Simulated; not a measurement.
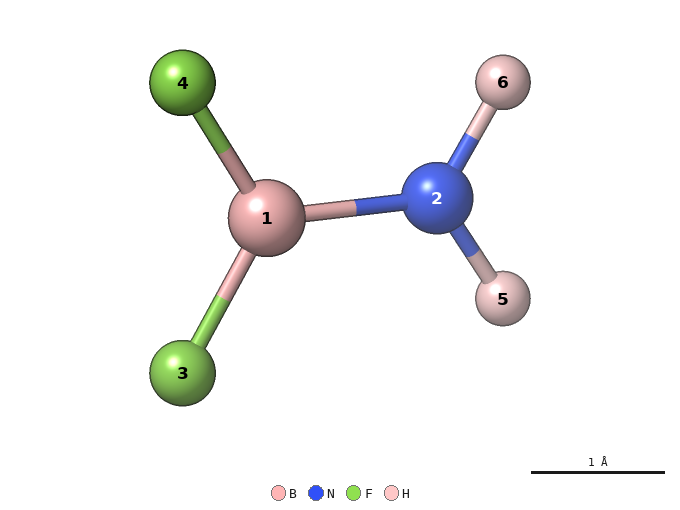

Orthographic view. Atoms fade into the background with distance from the viewer. The computed structure is the end point of a PBE0-D4/def2-TZVP optimisation.

Give the geometry as a Z-matrix, atoms in numerical order, with these reference atoms: 2 to 1; 3 to 1, 2; 4 to 1, 3, 2; 5 to 2, 1, 3; 6 to 2, 5, 1.

```
B  
N    1   1.392
F    1   1.330   2   121.2
F    1   1.330   3   117.6   2   180.0
H    2   1.003   1   122.4   3     0.1
H    2   1.003   5   115.2   1   180.0
```

Cost: the calculation behind this (6 atoms in its input) needed 0.25 s of wall time on 4 threads of AMD EPYC 9R45. The host was shared, and the program was a development build.
